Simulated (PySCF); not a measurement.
## Electronic structure of C4H9AsO (SMILES CC1([AsH2])COC1) in real space

```csv
atom,x (Å),y (Å),z (Å)
C,-1.0623,-1.2433,-0.0314
C,0.0201,-0.1863,0.0782
As,1.8455,-1.0014,-0.0330
C,-0.1530,1.0751,-0.7751
O,0.0353,1.9045,0.3721
C,-0.0895,0.7910,1.2550
H,-0.9909,-1.7513,-0.9947
H,-2.0556,-0.8025,0.0561
H,-0.9429,-1.9853,0.7603
H,1.7886,-1.1408,-1.5319
H,2.5310,0.3213,-0.1946
H,0.5889,1.2710,-1.5563
H,-1.1603,1.2002,-1.1924
H,0.7060,0.7684,2.0094
H,-1.0654,0.7875,1.7565
```

Geometry: GFN2-xTB.

All numbers below come from PySCF, PBE0/def2-SVPD, SCF density, gas phase.

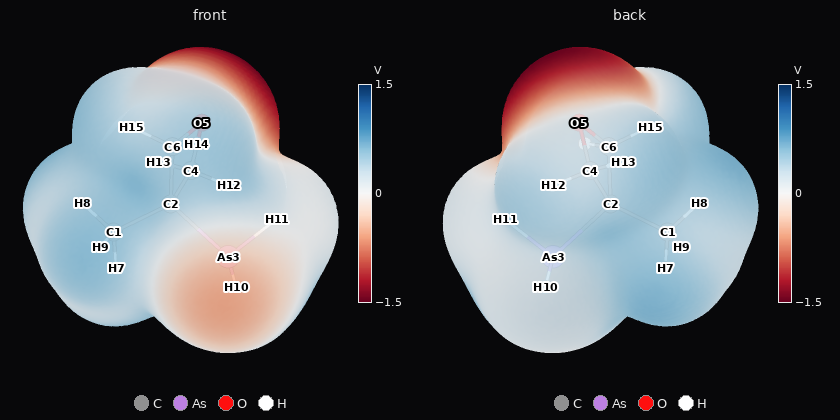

Figure 1. The electrostatic potential painted on the density surface at 0.001 e/bohr³, seen from the front and from behind; red is negative and blue positive.

### Which sites attract a positive test charge, and which a negative one?

A positive charge is drawn to the negative regions and a negative charge to the positive ones. The most negative region (about −1.4 V, or −32 kcal/mol for a unit charge) lies over O5, the most positive (about +0.7 V, or +16 kcal/mol for a unit charge) over C6, H7, H8 and H9. O5 is a likely acceptor of a hydrogen bond.

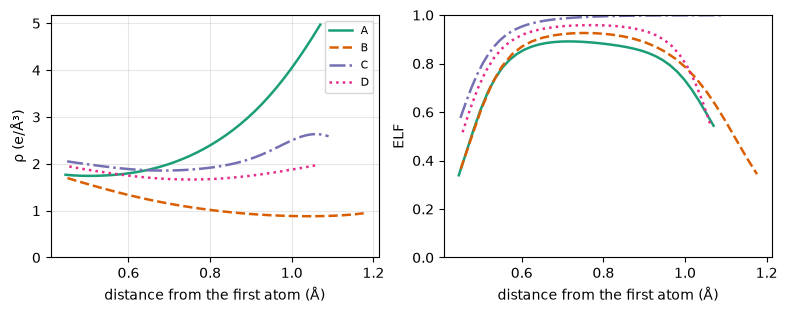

Figure 2. Total electron density and electron localisation function along straight lines between neighbouring atoms. The curves leave out the atomic cores.

### Which curve belongs to which contact (C–As, C–C, C–H and C–O)? The first atom named is at distance zero.

Curve A: C–O (1.43 Å): the density is about 2 e/Å³ at the midpoint, with its minimum of 1.7 e/Å³ about 0.5 Å from C; the ELF peaks at about 0.90 between the atoms: a shared but strongly polarised pair. Curve B: C–As (2.00 Å): ρ at the midpoint is about 0.89 e/Å³; the ELF peaks at about 0.95 between the atoms (a shared electron pair). Curve C: C–H (1.09 Å): ρ at the midpoint is about 1.9 e/Å³; the ELF climbs to about 1 towards the hydrogen, as it does in any bond to H; an ordinary covalent bond to hydrogen. Curve D: C–C (1.52 Å): ρ is about 1.7 e/Å³ halfway; the ELF peaks at about 0.95 between the atoms, as expected for a covalent bond.

Timing: the TDDFT PBE0/def2-SVPD run behind this (15 atoms in its input) needed 53 s of wall time on one thread of Arm Neoverse V1, with a peak memory of 0.81 GiB. The host was shared with other jobs, which can slow a run.
